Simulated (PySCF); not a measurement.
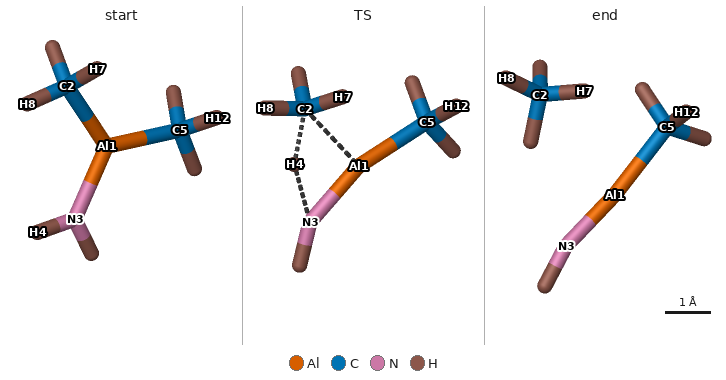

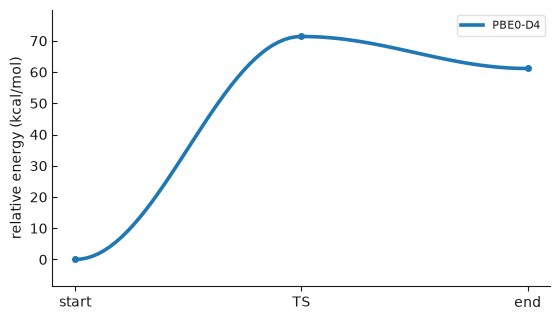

A reaction step of C₂H₈AlN, with its energy diagram. The picture is a stick view, seen at a tilt. Dashed sticks mark bonds that form or break.

Stationary points at PBE0-D4/def2-TZVP, single-point energies with PBE0-D4 (def2-TZVPP where no basis is named; PySCF 2.14.0). The energies are electronic, without zero-point or thermal terms, and both ends are the minima reached downhill from the saddle, with any fragments still in contact.

What happens, and what does it cost?

Counted by bonded pieces, the start holds C₂H₈AlN and the end holds CH₄ + CH₄AlN. From the start over the saddle to the end, a bond forms: C–H (3.40 → 1.29 → 1.09 Å). Bonds break: Al–C (1.95 → 2.19 → 3.43 Å), H–N (1.01 → 1.52 → 2.84 Å). The saddle has one imaginary mode, 1113i cm⁻¹. With PBE0-D4 the barrier is 71.4 kcal/mol from the start and 10.2 kcal/mol from the end, and the end lies 61.1 kcal/mol above the start.

Wall times with 12 atoms in the input: PBE0-D4/def2-TZVPP (3 runs), 26 to 31 s each; PBE0-D4/def2-TZVP vibrational analysis (3 runs), 9.2 to 11 min each. They ran on 4 threads of Intel Xeon at 2.5 GHz. This isn't a like-for-like benchmark. The hosts were shared, so the times are rough.
